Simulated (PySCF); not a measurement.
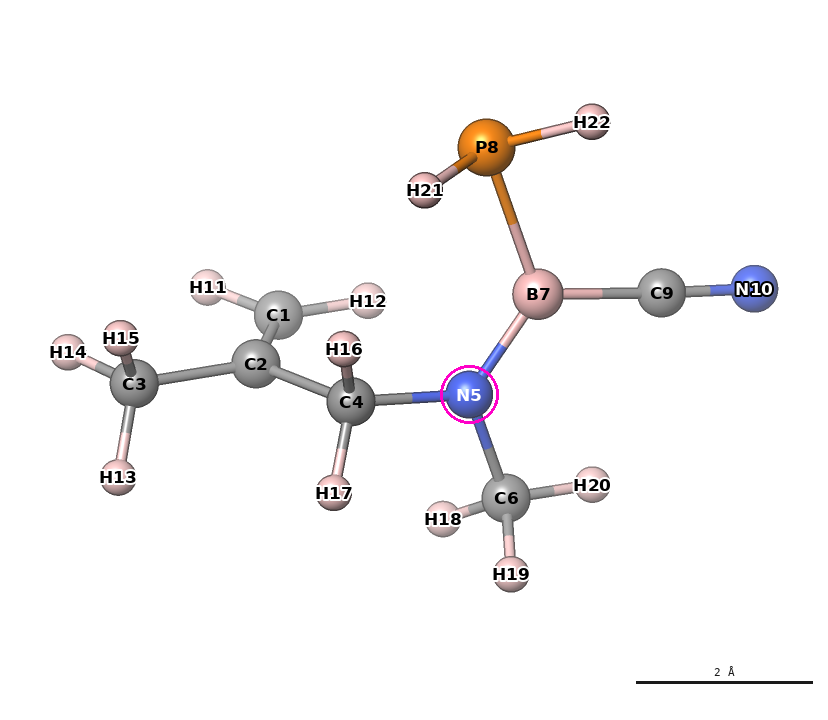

Orthographic view. Depth is shown by fading: the farther an atom, the more it takes the colour of the background. Computed geometry: PBE0-D3(BJ)/def2-SVP optimisation. No frequency run is at hand to confirm it as a minimum.

Which atoms are bonded to the circled atom?

Answer. The circled atom is N5; it is bonded to C4, C6, B7.

Of C1 and C2, which is nearer the viewer?

Answer. C2; the bond to C1 points away from the viewer, so it looks shorter than its 1.34 Å.

What is the shortest path along bonds from the circled atom to H22?

Answer. N5–B7–P8–H22, 3 bonds; through space the two are 3.76 Å apart.

Run time: the PBE0-D3(BJ)/def2-SVP geometry optimisation behind this (22 atoms in its input) took 13 min of wall time on one thread (processor not recorded).
